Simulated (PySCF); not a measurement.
Run report: C2H2AlCl3, geometry relaxation

System: C2H2AlCl3.
Method: PBE0-D3(BJ)/def2-SVPD geometry optimisation, gas phase (PySCF 2.14.0).

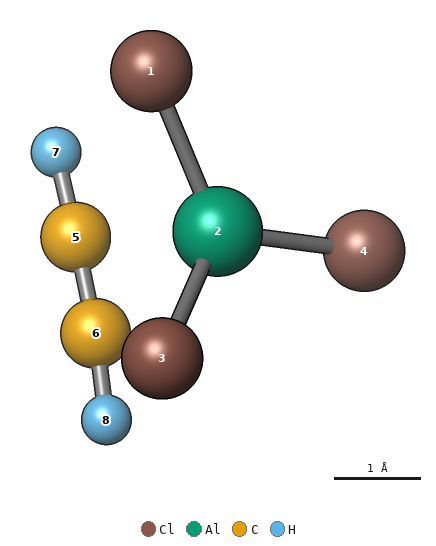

Fig. 1: The structure as given in the input (ball-and-stick view, seen at a tilt; atoms are numbered from 1 in the order of the input). Sticks mark near contacts.

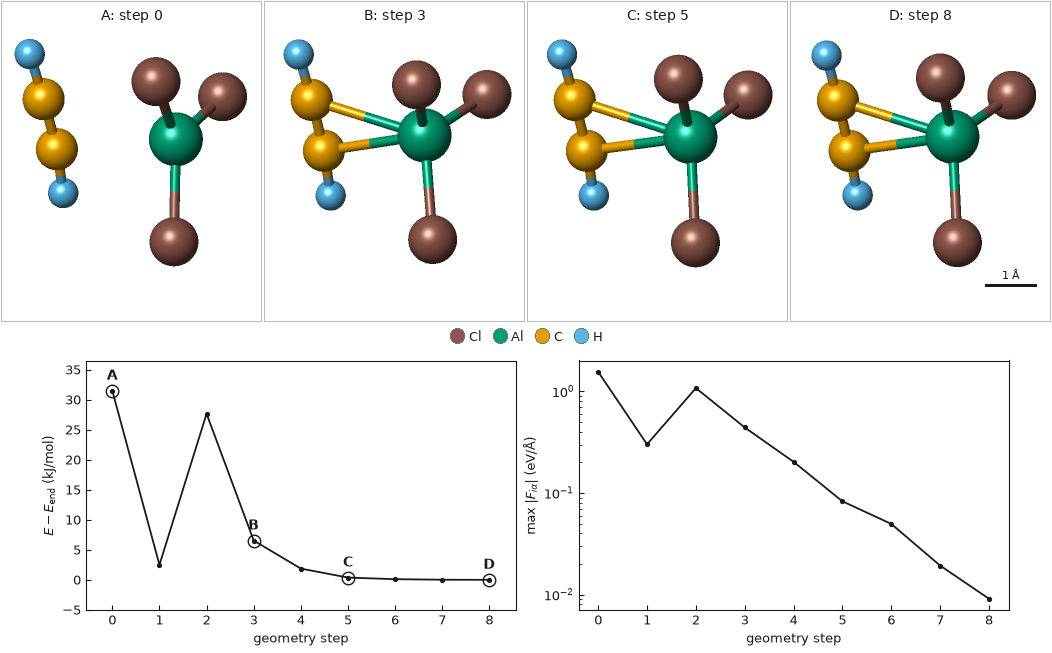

Fig. 2: Frames of the relaxation (ball-and-stick view, seen at a tilt) above the curves, on which the letters mark them (steps are counted from 0).

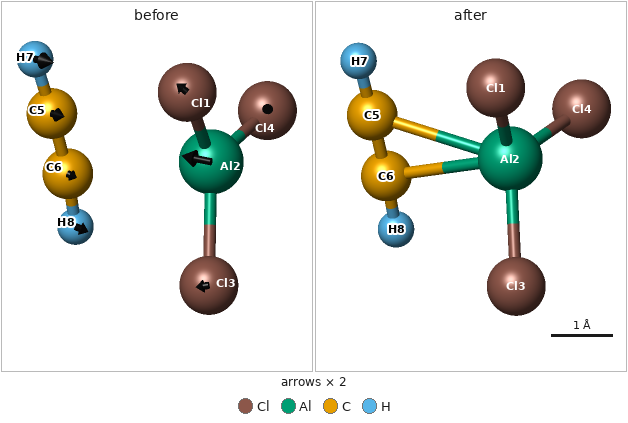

Fig. 3: Before (left) and after (right) the relaxation, at one scale (ball-and-stick view, seen at a tilt). The black arrows give the displacements, magnified 2 times. After 8 geometry steps the energy has fallen by 31.5 kJ/mol. Largest force component: 1.6 eV/Å at the start, 0.0091 eV/Å at the end. The largest move after the best rigid fit is that of Al2, 0.27 Å. Largest moves by element: Al 0.27 Å, H 0.19 Å, C 0.13 Å, Cl 0.12 Å. Among the contacts that change: Al2–C5 2.851 → 2.462 Å, Al2–C6 2.749 → 2.418 Å, Al2–Cl4 2.009 → 2.113 Å, Al2–Cl3 2.044 → 2.119 Å. Among the angles that change: Cl3–Al2–Cl4 119.6° → 116.5°, C5–C6–H8 174.1° → 177.1°. (Atoms are counted from 1 in the order of the input.)

The input and output of the run follow.

### The input
```
{"job": {"xc": "PBE0", "basis": "def2-SVPD", "d3": "d3bj", "grid": 2, "kind": "geom", "shake": 0.01}, "charge": 0, "multiplicity": 1, "parts": [{"atoms": "0-3", "charge": 0, "multiplicity": 1}, {"atoms": "4-7", "charge": 0, "multiplicity": 1}]}
Cl     2.182084     0.743527     0.725103
Al     0.332413    -0.108694     0.464022
Cl     0.090120    -1.505520    -1.007752
Cl    -1.280373     0.798432     1.247430
C      1.007170    -1.539697     2.836166
C      0.159563    -2.166447     2.278001
H      1.762184    -1.008927     3.377585
H     -0.559134    -2.793208     1.858435
```

The first line tells a small driver script what to run in PySCF; the rest is the geometry in Å.

Launched with:
```bash
OMP_NUM_THREADS=1 python <driver script> task.json out
```

### Log
```
step   0  E = -1699.37889137  max force = 0.030281
step   1  E = -1699.38993139  max force = 0.005861
step   2  E = -1699.38034972  max force = 0.020974
step   3  E = -1699.38839206  max force = 0.008585
step   4  E = -1699.39016846  max force = 0.003940
step   5  E = -1699.39073963  max force = 0.001611
step   6  E = -1699.39084071  max force = 0.000965
step   7  E = -1699.39087529  max force = 0.000376
step   8  E = -1699.39088222  max force = 0.000177
optimisation converged
```

### Trajectory as extended XYZ (Å, eV, eV/Å), 9 frames, from step=0 to step=8
```
8
Properties=species:S:1:pos:R:3:forces:R:3 step=0 energy=-46242.45501
Cl    2.1821    0.7435    0.7251    0.9180   0.4596   0.0709
Al    0.3324   -0.1087    0.4640    0.8052  -0.7300   0.3985
Cl    0.0901   -1.5055   -1.0077   -0.1456  -0.7831  -0.8776
Cl   -1.2804    0.7984    1.2474   -1.5571   0.9136   0.6645
C     1.0072   -1.5397    2.8362    1.3965   1.0978   0.8662
C     0.1596   -2.1665    2.2780   -0.5112  -0.3626  -0.4771
H     1.7622   -1.0089    3.3776    0.1504   0.1871   0.0184
H    -0.5591   -2.7932    1.8584   -1.0562  -0.7825  -0.6637
8
Properties=species:S:1:pos:R:3:forces:R:3 step=1 energy=-46242.75542
Cl    2.2398    0.7307    0.7651    0.0271   0.0675   0.0359
Al    0.3511   -0.2014    0.6188    0.2151  -0.3014   0.1847
Cl    0.1137   -1.5605   -0.9778   -0.0508  -0.0365  -0.0608
Cl   -1.3426    0.8099    1.3244   -0.1766   0.1414   0.0264
C     1.0115   -1.4885    2.7612    0.0416   0.0494  -0.0085
C     0.1507   -2.1396    2.2053   -0.0160  -0.0344  -0.0333
H     1.7736   -0.9492    3.2993   -0.0150   0.0584  -0.0878
H    -0.6038   -2.7819    1.7828   -0.0254   0.0556  -0.0566
8
Properties=species:S:1:pos:R:3:forces:R:3 step=2 energy=-46242.49469
Cl    2.1771    0.6136    0.6272    0.3638   0.3607   0.6113
Al    0.2993   -0.3296    0.8558    0.2855   0.6058  -1.0785
Cl    0.2737   -1.4414   -0.9413   -0.5125  -0.5780  -0.1394
Cl   -1.3784    0.8505    1.3121   -0.1320  -0.0638   0.2448
C     1.0113   -1.4684    2.7286    0.0989  -0.0704   0.2672
C     0.1482   -2.1244    2.1813   -0.0987  -0.3064   0.1993
H     1.7740   -0.9186    3.2543    0.0760   0.0934  -0.0293
H    -0.6112   -2.7624    1.7608   -0.0810  -0.0411  -0.0754
8
Properties=species:S:1:pos:R:3:forces:R:3 step=3 energy=-46242.71353
Cl    2.2113    0.6768    0.7022    0.1538   0.1600   0.3032
Al    0.3290   -0.2829    0.7565    0.2357   0.1465  -0.4415
Cl    0.1896   -1.5053   -0.9614   -0.2324  -0.2668  -0.0428
Cl   -1.3613    0.8313    1.3177   -0.1226   0.0079   0.1339
C     1.0116   -1.4752    2.7393    0.0508   0.0079   0.0984
C     0.1492   -2.1298    2.1893   -0.0642  -0.1243   0.0494
H     1.7738   -0.9275    3.2680    0.0373   0.0734  -0.0425
H    -0.6092   -2.7680    1.7672   -0.0585  -0.0046  -0.0580
8
Properties=species:S:1:pos:R:3:forces:R:3 step=4 energy=-46242.76187
Cl    2.2278    0.7079    0.7391    0.0737   0.0933   0.1607
Al    0.3432   -0.2466    0.6902    0.2026  -0.0836  -0.1031
Cl    0.1467   -1.5371   -0.9709   -0.1226  -0.1332  -0.0337
Cl   -1.3518    0.8203    1.3213   -0.1258   0.0617   0.0678
C     1.0117   -1.4811    2.7489    0.0308   0.0296   0.0227
C     0.1500   -2.1345    2.1964   -0.0331  -0.0537  -0.0043
H     1.7736   -0.9360    3.2807    0.0152   0.0642  -0.0576
H    -0.6072   -2.7733    1.7732   -0.0407   0.0216  -0.0524
8
Properties=species:S:1:pos:R:3:forces:R:3 step=5 energy=-46242.77741
Cl    2.2366    0.7358    0.7955    0.0219   0.0093   0.0270
Al    0.3682   -0.2484    0.6646    0.0573  -0.0828   0.0435
Cl    0.1008   -1.5719   -0.9645   -0.0014  -0.0258  -0.0118
Cl   -1.3341    0.8011    1.3247   -0.0815   0.0665   0.0098
C     1.0116   -1.4757    2.7394   -0.0121  -0.0241  -0.0176
C     0.1486   -2.1318    2.1905    0.0307  -0.0217   0.0268
H     1.7737   -0.9233    3.2633    0.0074   0.0461  -0.0446
H    -0.6115   -2.7664    1.7653   -0.0222   0.0325  -0.0332
8
Properties=species:S:1:pos:R:3:forces:R:3 step=6 energy=-46242.78016
Cl    2.2359    0.7298    0.8288    0.0157   0.0091  -0.0011
Al    0.3717   -0.2677    0.6908   -0.0244   0.0201  -0.0375
Cl    0.1018   -1.5867   -0.9458    0.0127   0.0006  -0.0047
Cl   -1.3373    0.7989    1.3267   -0.0097   0.0169  -0.0111
C     1.0150   -1.4685    2.7180   -0.0094  -0.0371   0.0283
C     0.1482   -2.1301    2.1812    0.0142  -0.0315   0.0496
H     1.7785   -0.9002    3.2229    0.0088   0.0088  -0.0143
H    -0.6198   -2.7559    1.7563   -0.0080   0.0131  -0.0093
8
Properties=species:S:1:pos:R:3:forces:R:3 step=7 energy=-46242.78111
Cl    2.2346    0.7352    0.8294   -0.0025  -0.0029   0.0018
Al    0.3693   -0.2605    0.6843   -0.0193  -0.0071  -0.0058
Cl    0.1056   -1.5840   -0.9501    0.0121   0.0076   0.0168
Cl   -1.3419    0.8074    1.3151    0.0172  -0.0095  -0.0098
C     1.0180   -1.4779    2.7243   -0.0084   0.0103  -0.0018
C     0.1483   -2.1394    2.1926   -0.0059   0.0095  -0.0021
H     1.7841   -0.9033    3.2186    0.0065  -0.0102  -0.0036
H    -0.6240   -2.7581    1.7647    0.0005   0.0024   0.0045
8
Properties=species:S:1:pos:R:3:forces:R:3 step=8 energy=-46242.78130
Cl    2.2344    0.7344    0.8306    0.0002   0.0005   0.0031
Al    0.3694   -0.2615    0.6840   -0.0090  -0.0055  -0.0045
Cl    0.1118   -1.5859   -0.9497    0.0077   0.0010   0.0091
Cl   -1.3426    0.8060    1.3112    0.0082  -0.0044  -0.0082
C     1.0175   -1.4772    2.7242   -0.0024   0.0065   0.0020
C     0.1449   -2.1363    2.1943   -0.0051   0.0062  -0.0028
H     1.7875   -0.9063    3.2165    0.0046  -0.0067  -0.0027
H    -0.6290   -2.7537    1.7678   -0.0043   0.0023   0.0040
```

### Key numbers

```json
{"quantity": "outcome", "value": "converged"}
{"quantity": "total energy", "value": "−1699.390882 hartree"}
{"quantity": "dipole moment", "value": "4.32 D"}
{"quantity": "point group", "value": "C1"}
{"quantity": "hardware", "value": "1 CPU thread, shared host"}
{"quantity": "wall time", "value": "1.9 min"}
{"quantity": "peak memory", "value": "0.73 GiB"}
```

Hardware: one thread of Arm Neoverse V1. The machine was shared with other jobs.
